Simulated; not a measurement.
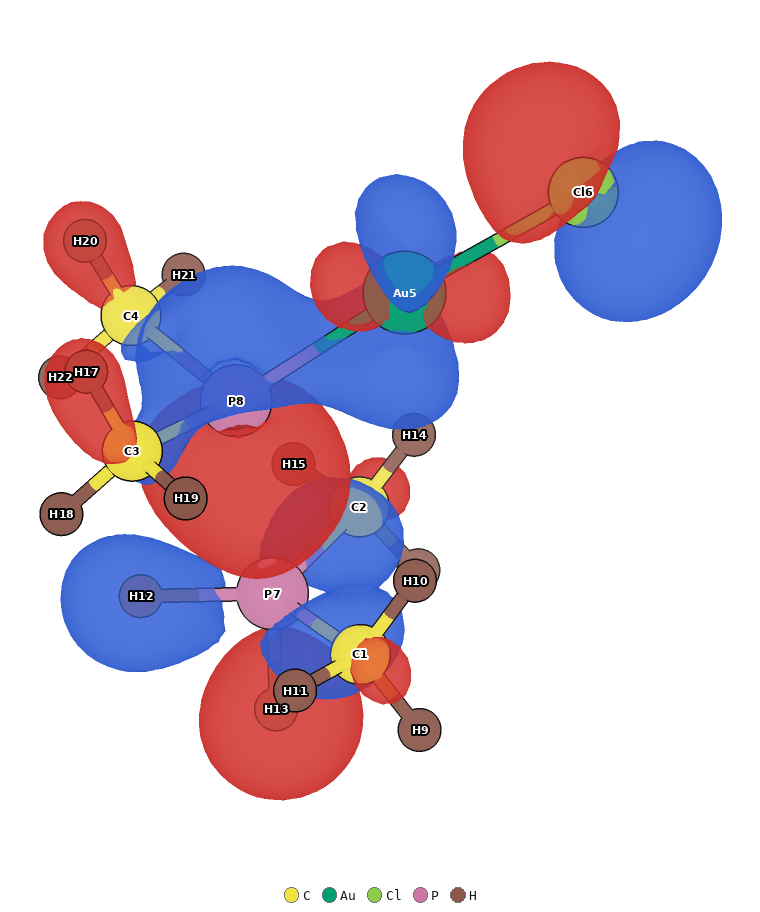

Figure 1: C4H14AuClP2. The HOMO at ±0.08 Å⁻³ᐟ² (blue and red are the two phases), seen at an oblique angle.

Geometry: B3LYP-D3(BJ)/def2-SVP; core potentials replace the inner electrons of Au.

Theory: isolated molecule in a Gaussian basis; Kohn-Sham density functional theory, functional PBE0.

```xyz
22

C    -3.3490    1.0562   -1.4866
C    -2.6149   -1.7469   -0.3120
C     0.0531    1.9443   -1.1611
C     0.7306   -0.6321   -0.0843
Au   -1.3432    1.2833    1.9690
Cl   -2.1923    1.9223    4.0324
P    -2.3130   -0.4574   -1.5848
P    -0.6389    0.6053   -0.0958
H    -4.3825    0.8100   -1.7694
H    -3.3065    1.4745   -0.4710
H    -2.9514    1.7956   -2.1976
H    -1.1857   -0.5322   -2.4673
H    -3.1590   -1.1026   -2.5961
H    -2.5809   -1.2988    0.6912
H    -1.8240   -2.5072   -0.3937
H    -3.5878   -2.2235   -0.4988
H     1.0073    2.3109   -0.7538
H     0.2272    1.5743   -2.1870
H    -0.6506    2.7883   -1.1949
H     1.6617   -0.1779    0.2863
H     0.4678   -1.4653    0.5830
H     0.9099   -1.0231   -1.1014
```

Q: Describe this orbital and give its energy.

A: By Hirshfeld shares it lies mainly on Cl6 (about 25 %), P8 (about 20 %), Au5 (about 15 %), P7 (about 10 %) and H13 (about 5 %). Its energy is −6.29 eV.

Timing: the run behind this (22 atoms in its input) took 12 s of wall time on 8 threads of AMD EPYC 7R43 (Zen 3). The command was `dft run input.yaml --threads 8 --pin off --max-ram 27840MiB --events-out events.jsonl --progress --plain --runs-dir runs`. The host was shared, so the time is rough. The program was a development build.
